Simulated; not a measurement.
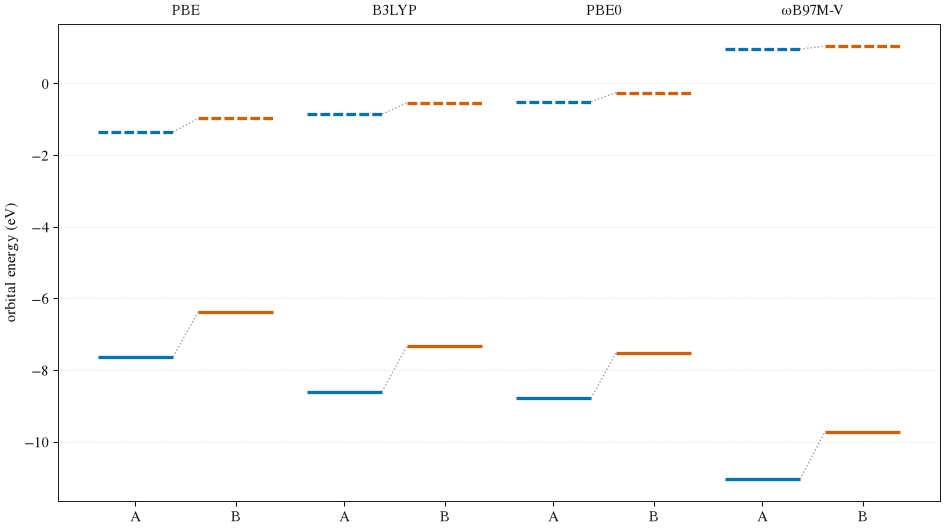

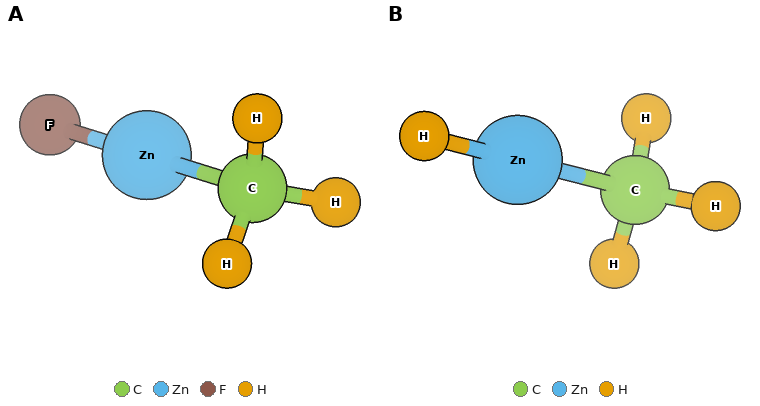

One change: A, CH₃FZn (SMILES [CH3][Zn][F]), becomes B, CH₄Zn (SMILES [CH3][ZnH]). F on Zn is replaced by H. HOMO (solid) and LUMO (dashed) computed in def2-TZVPP at PBE0-D4/def2-TZVP geometries, both minima by their frequencies, gas phase. Empty levels above zero depend strongly on the basis.

Q: What does the change do to HOMO and LUMO?

A: PBE: the HOMO rises by 1.25 eV, the LUMO rises by 0.38 eV, and the separation goes from 6.27 to 5.40 eV. B3LYP: the HOMO rises by 1.29 eV, the LUMO rises by 0.32 eV, and the separation goes from 7.75 to 6.78 eV. PBE0: the HOMO rises by 1.27 eV, the LUMO rises by 0.25 eV, and the separation goes from 8.27 to 7.25 eV. ωB97M-V: the HOMO rises by 1.33 eV, the LUMO rises by 0.09 eV, and the separation goes from 12.00 to 10.76 eV.

Q: Do the functionals agree on the effect?

A: They agree on the direction for both levels; the HOMO shift lies between 1.25 and 1.33 eV and the LUMO shift between 0.09 and 0.38 eV, while the separations themselves differ by up to 5.7 eV between functionals.
